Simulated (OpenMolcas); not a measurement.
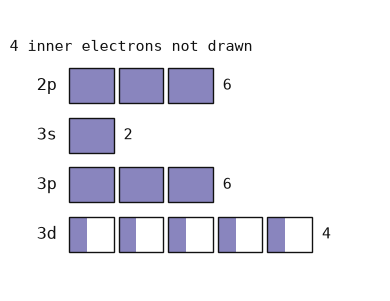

The outer shells of the leading configuration of the lowest level: a box for each of the 2l + 1 orbitals, shaded by the share of the shell that is filled, with the electron count at the right.

**Multiconfigurational calculation for Fe⁴⁺ complex (part 1 of 2)**

Fe⁴⁺ with 6 ligands (O; tetragonal octahedron, 1.93 Å), neutralised by 6 outer point charges of +1.3 e, whose field is part of the energies. Computed at this level: state-averaged CASSCF, active space 4 electrons in the shell 3d, basis ANO-RCC-VTZP on the metal and ANO-RCC-VDZP on the ligands, DKH2 scalar Hamiltonian, spin-orbit coupling by RASSI with atomic mean-field integrals (OpenMolcas).

## The program's output (extracts)
```
--- SEWARD ---
Basis set label: FE.ANO-RCC...6S5P3D2F1G.

      Electronic valence basis set:
      ------------------
      Associated Effective Charge  26.000000 au
      Associated Actual Charge     26.000000 au
      Nuclear Model: Point charge

      Shell  nPrim  nBasis  Cartesian Spherical Contaminant
         s      21       6        X
         p      15       5        X
         d      10       3                 X
         f       6       2                 X
         g       4       1                 X
                  Relativistic Douglas-Kroll-Hess integrals:
                    - DKH order of Hamiltonian: 2
                    - DKH order of Properties : 0
                  Atomic mean-field integrals
--- RASSCF ---
Wave function specifications:
      -----------------------------

      Number of closed shell electrons          78
      Number of electrons in active shells       4
      Max number of holes in RAS1 space          0
      Max nr of electrons in RAS3 space          0
      Number of inactive orbitals               39
      Number of active orbitals                  5
      Number of secondary orbitals              99
      Spin quantum number                      2.0
      State symmetry                             1
Orbital specifications:
      -----------------------

      Symmetry species                           1   2
                                                ag  au
      Frozen orbitals                            0   0
      Inactive orbitals                         18  21
      Active orbitals                            5   0
      RAS1 orbitals                              0   0
      RAS2 orbitals                              5   0
      RAS3 orbitals                              0   0
      Secondary orbitals                        49  50
      Deleted orbitals                           0   0
      Number of basis functions                 72  71
      Number of CSFs                             5
      Number of root(s) required                 5
      Iter CI   SX   CI       RASSCF       Energy    max ROT     max BLB   max BLB  Level Ln srch  Step   QN
          iter iter root      energy       change     param      element    value   shift minimum  type update
 Nr of preliminary CI iterations:   1
      Total energies have been shifted. Add                -1000.00 au
        1   1   12    0  -720.23145675    0.00E+00  -9.51E-02   11  48 2 -5.86E-01*  1.82   0.00    SX    NO
        2   1   14    0  -722.65425932   -2.42E+00* -7.38E-02   10  47 2 -3.08E-01*  1.38   0.00    SX    NO
        3   1   15    0  -723.53466893   -8.80E-01* -7.32E-02   21  44 2 -1.58E-01*  1.12   0.00    SX    NO
        4   1   15    0  -723.77664137   -2.42E-01* -4.78E-02   21  44 2 -8.93E-02*  0.98   0.00    SX    NO
        5   1   15    0  -723.86722182   -9.06E-02* -4.98E-02   21  44 2 -6.06E-02*  1.01   2.50    LS   YES
        6   1   14    0  -723.92158636   -5.44E-02* -3.29E-02    9  22 2 -5.58E-02*  1.05   1.72    QN   YES
        7   1   14    0  -723.95765540   -3.61E-02* -2.54E-02    9  22 2 -3.93E-02*  1.04   1.98    LS   YES
        8   1   13    0  -723.96886759   -1.12E-02*  1.41E-02    5  33 2 -4.02E-02*  1.03   1.26    QN   YES
        9   1   13    0  -723.98184434   -1.30E-02*  1.77E-02    6  45 1 -2.66E-02*  1.02   2.49    LS   YES
       10   1   13    0  -723.98891107   -7.07E-03* -1.57E-02    6  45 1 -2.57E-02*  1.01   1.19    QN   YES
        ...
       41   1    8    0  -724.02284535   -1.23E-07* -1.47E-04   20  43 2 -5.41E-05   0.89   1.57    QN   YES
       42   1    8    0  -724.02284541   -5.90E-08*  8.19E-05   21  24 2  3.61E-05   0.89   1.52    QN   YES
       43   1    7    0  -724.02284543   -2.43E-08*  5.42E-05    9  22 2 -3.02E-05   0.89   1.47    QN   YES
       44   1    7    0  -724.02284544   -8.61E-09   3.13E-05   21  66 2  1.73E-05   0.89   1.46    QN   YES
      Convergence after 44 iterations
       45   1    7    0  -724.02284545   -3.13E-09   3.13E-05   21  44 2  1.07E-05   0.89   1.46    QN   YES
      Natural orbitals and occupation numbers for root  1
      sym 1:   0.000000   1.000000   1.000000   1.000000   1.000000
      Natural orbitals and occupation numbers for root  2
      sym 1:   1.000000   1.000000  -0.000000   1.000000   1.000000
      Natural orbitals and occupation numbers for root  3
      sym 1:   0.000000   1.000000   1.000000   1.000000   1.000000
::    RASSCF root number  1 Total energy:  -1724.11261758
::    RASSCF root number  2 Total energy:  -1724.01326625
::    RASSCF root number  3 Total energy:  -1724.00764150
::    RASSCF root number  4 Total energy:  -1723.99035096
::    RASSCF root number  5 Total energy:  -1723.99035094
--- RASSCF ---
Wave function specifications:
      -----------------------------

      Number of closed shell electrons          78
      Number of electrons in active shells       4
      Max number of holes in RAS1 space          0
      Max nr of electrons in RAS3 space          0
      Number of inactive orbitals               39
      Number of active orbitals                  5
      Number of secondary orbitals              99
      Spin quantum number                      1.0
      State symmetry                             1
Orbital specifications:
      -----------------------

      Symmetry species                           1   2
                                                ag  au
      Frozen orbitals                            0   0
      Inactive orbitals                         18  21
      Active orbitals                            5   0
      RAS1 orbitals                              0   0
      RAS2 orbitals                              5   0
      RAS3 orbitals                              0   0
      Secondary orbitals                        49  50
      Deleted orbitals                           0   0
      Number of basis functions                 72  71
      Number of CSFs                            45
      Number of root(s) required                45
      Iter CI   SX   CI       RASSCF       Energy    max ROT     max BLB   max BLB  Level Ln srch  Step   QN
          iter iter root      energy       change     param      element    value   shift minimum  type update
 Nr of preliminary CI iterations:   1
      Total energies have been shifted. Add                -1000.00 au
        1   1   12    0  -723.88217007    0.00E+00  -1.01E-02   20  26 1 -2.09E-02*  0.94   0.00    SX    NO
        2   1   12    0  -723.88499496   -2.82E-03*  7.31E-03   11  20 1 -1.01E-02*  0.93   0.00    SX    NO
        3   1   12    0  -723.88622633   -1.23E-03* -7.07E-03   11  20 1 -6.84E-03*  0.93   0.00    SX    NO
        4   1   12    0  -723.88689038   -6.64E-04*  6.08E-03   11  20 1 -5.26E-03*  0.93   0.00    SX    NO
        5   1   11    0  -723.88728655   -3.96E-04*  8.77E-03   16  20 1 -4.02E-03*  0.92   2.50    LS   YES
        6   1   11    0  -723.88769171   -4.05E-04*  1.24E-02   21  45 1 -3.05E-03*  0.92   2.50    LS   YES
        7   1   11    0  -723.88793287   -2.41E-04* -6.09E-03    7  34 2  3.16E-03*  0.92   1.12    QN   YES
        8   1   11    0  -723.88801221   -7.93E-05* -7.45E-03   20  26 1  2.34E-03*  0.92   1.50    QN   YES
        9   1   11    0  -723.88808913   -7.69E-05* -3.58E-03   15  45 1 -2.36E-03*  0.92   1.61    QN   YES
       10   1   10    0  -723.88812842   -3.93E-05*  3.39E-03   15  45 1 -2.13E-03*  0.92   1.65    QN   YES
        ...
       25   1    7    0  -723.88822649   -4.28E-08* -4.38E-05   21  24 2 -5.18E-05   0.93   1.52    QN   YES
       26   1    7    0  -723.88822651   -1.99E-08* -4.53E-05   15  45 1  3.10E-05   0.93   1.64    QN   YES
       27   1    7    0  -723.88822652   -1.18E-08*  3.21E-05   13  30 1 -2.77E-05   0.93   1.56    QN   YES
       28   1    6    0  -723.88822653   -5.71E-09  -2.58E-05   13  21 1  1.55E-05   0.93   1.51    QN   YES
      Convergence after 28 iterations
       29   1    6    0  -723.88822653   -2.34E-09  -2.58E-05   13  21 1  1.08E-05   0.93   1.51    QN   YES
      Natural orbitals and occupation numbers for root  1
      sym 1:   0.007194   1.002333   0.995651   0.997411   0.997411
      Natural orbitals and occupation numbers for root  2
      sym 1:   0.017091   0.404443   1.585559   1.072329   0.920578
      Natural orbitals and occupation numbers for root  3
      sym 1:   0.017091   1.072329   1.585558   0.404444   0.920578
::    RASSCF root number  1 Total energy:  -1724.01591198
::    RASSCF root number  2 Total energy:  -1724.00502470
::    RASSCF root number  3 Total energy:  -1724.00502468
::    RASSCF root number  4 Total energy:  -1723.99809524
::    RASSCF root number  5 Total energy:  -1723.98877506
::    RASSCF root number  6 Total energy:  -1723.98066664
::    RASSCF root number  7 Total energy:  -1723.98066662
::    RASSCF root number  8 Total energy:  -1723.97879121
::    RASSCF root number  9 Total energy:  -1723.97603499
::    RASSCF root number 10 Total energy:  -1723.97204231
::    RASSCF root number 11 Total energy:  -1723.97204229
::    RASSCF root number 12 Total energy:  -1723.94753261
::    RASSCF root number 13 Total energy:  -1723.93398244
::    RASSCF root number 14 Total energy:  -1723.93398242
::    RASSCF root number 15 Total energy:  -1723.93283978
::    RASSCF root number 16 Total energy:  -1723.92600912
::    RASSCF root number 17 Total energy:  -1723.91315129
::    RASSCF root number 18 Total energy:  -1723.90995734
::    RASSCF root number 19 Total energy:  -1723.90995734
::    RASSCF root number 20 Total energy:  -1723.90655236
::    RASSCF root number 21 Total energy:  -1723.90416955
::    RASSCF root number 22 Total energy:  -1723.90416951
::    RASSCF root number 23 Total energy:  -1723.90041852
::    RASSCF root number 24 Total energy:  -1723.90041850
::    RASSCF root number 25 Total energy:  -1723.89984709
::    RASSCF root number 26 Total energy:  -1723.89907716
::    RASSCF root number 27 Total energy:  -1723.89792067
::    RASSCF root number 28 Total energy:  -1723.87984464
::    RASSCF root number 29 Total energy:  -1723.87021428
::    RASSCF root number 30 Total energy:  -1723.86723364
--- RASSCF ---
Wave function specifications:
      -----------------------------

      Number of closed shell electrons          78
      Number of electrons in active shells       4
      Max number of holes in RAS1 space          0
      Max nr of electrons in RAS3 space          0
      Number of inactive orbitals               39
      Number of active orbitals                  5
      Number of secondary orbitals              99
      Spin quantum number                      0.0
      State symmetry                             1
Orbital specifications:
      -----------------------

      Symmetry species                           1   2
                                                ag  au
      Frozen orbitals                            0   0
      Inactive orbitals                         18  21
      Active orbitals                            5   0
      RAS1 orbitals                              0   0
      RAS2 orbitals                              5   0
      RAS3 orbitals                              0   0
      Secondary orbitals                        49  50
      Deleted orbitals                           0   0
      Number of basis functions                 72  71
      Number of CSFs                            50
      Number of root(s) required                50
      Iter CI   SX   CI       RASSCF       Energy    max ROT     max BLB   max BLB  Level Ln srch  Step   QN
          iter iter root      energy       change     param      element    value   shift minimum  type update
 Nr of preliminary CI iterations:   1
      Total energies have been shifted. Add                -1000.00 au
        1   1   11    0  -723.82421387    0.00E+00  -4.16E-03   22  28 1 -7.50E-03*  0.92   0.00    SX    NO
        2   1   12    0  -723.82496662   -7.53E-04* -4.42E-03   12  22 1 -4.05E-03*  0.91   0.00    SX    NO
        3   1   11    0  -723.82531834   -3.52E-04* -4.19E-03   12  22 1 -3.12E-03*  0.91   0.00    SX    NO
        4   1   11    0  -723.82552377   -2.05E-04* -3.85E-03   21  45 1 -2.74E-03*  0.91   0.00    SX    NO
        5   1   11    0  -723.82565715   -1.33E-04* -5.65E-03   21  45 1 -2.43E-03*  0.91   2.50    LS   YES
        6   1   11    0  -723.82580540   -1.48E-04* -8.19E-03   21  45 1 -2.00E-03*  0.91   2.50    LS   YES
        7   1   11    0  -723.82592163   -1.16E-04* -6.35E-03   21  45 1 -1.42E-03*  0.91   1.51    QN   YES
        8   1   11    0  -723.82597032   -4.87E-05* -6.32E-03   15  21 1 -1.56E-03*  0.91   1.74    QN   YES
        9   1   11    0  -723.82600845   -3.81E-05* -3.71E-03   15  45 1 -1.51E-03*  0.91   1.64    QN   YES
       10   1   10    0  -723.82603608   -2.76E-05* -4.02E-03   15  45 1 -1.48E-03*  0.91   1.62    QN   YES
        ...
       24   1    7    0  -723.82612830   -4.78E-08*  7.97E-05   21  24 2 -4.63E-05   0.91   1.47    QN   YES
       25   1    7    0  -723.82612832   -1.89E-08* -6.72E-05   15  45 1  3.84E-05   0.91   1.62    QN   YES
       26   1    7    0  -723.82612833   -1.15E-08* -6.23E-05   15  45 1  2.69E-05   0.91   1.71    QN   YES
       27   1    7    0  -723.82612834   -7.91E-09  -4.14E-05   13  30 1 -2.62E-05   0.91   1.60    QN   YES
      Convergence after 27 iterations
       28   1    7    0  -723.82612834   -3.92E-09  -4.14E-05   13  30 1 -1.34E-05   0.91   1.60    QN   YES
      Natural orbitals and occupation numbers for root  1
      sym 1:   0.013360   1.108808   1.351076   0.763367   0.763389
      Natural orbitals and occupation numbers for root  2
      sym 1:   0.019383   0.980944   1.033935   0.982880   0.982858
      Natural orbitals and occupation numbers for root  3
      sym 1:   0.005055   1.132904   1.295688   0.703800   0.862554
::    RASSCF root number  1 Total energy:  -1723.96152775
::    RASSCF root number  2 Total energy:  -1723.96134987
::    RASSCF root number  3 Total energy:  -1723.96079656
::    RASSCF root number  4 Total energy:  -1723.96079653
::    RASSCF root number  5 Total energy:  -1723.94533453
::    RASSCF root number  6 Total energy:  -1723.93633093
::    RASSCF root number  7 Total energy:  -1723.93252136
::    RASSCF root number  8 Total energy:  -1723.93252135
::    RASSCF root number  9 Total energy:  -1723.93222969
::    RASSCF root number 10 Total energy:  -1723.92077430
::    RASSCF root number 11 Total energy:  -1723.92077429
::    RASSCF root number 12 Total energy:  -1723.91833582
::    RASSCF root number 13 Total energy:  -1723.91579582
::    RASSCF root number 14 Total energy:  -1723.91540123
::    RASSCF root number 15 Total energy:  -1723.88932616
::    RASSCF root number 16 Total energy:  -1723.88932607
::    RASSCF root number 17 Total energy:  -1723.88887139
::    RASSCF root number 18 Total energy:  -1723.87907513
::    RASSCF root number 19 Total energy:  -1723.87852345
::    RASSCF root number 20 Total energy:  -1723.87210506
::    RASSCF root number 21 Total energy:  -1723.87210504
::    RASSCF root number 22 Total energy:  -1723.86538607
::    RASSCF root number 23 Total energy:  -1723.85413899
::    RASSCF root number 24 Total energy:  -1723.85122116
::    RASSCF root number 25 Total energy:  -1723.84059200
::    RASSCF root number 26 Total energy:  -1723.83976028
::    RASSCF root number 27 Total energy:  -1723.83976018
::    RASSCF root number 28 Total energy:  -1723.83181439
::    RASSCF root number 29 Total energy:  -1723.83181433
::    RASSCF root number 30 Total energy:  -1723.83170580
```

(Continued in part 2.) Outcome of the run: converged.

The OpenMolcas run behind this (7 atoms in its input) took 86 s of wall time on one thread of Arm Neoverse V1. The command was `OMP_NUM_THREADS=1 MOLCAS_MEM=2457 MOLCAS_PROJECT=a pymolcas a.inp > a.log`. The host was shared with other jobs.
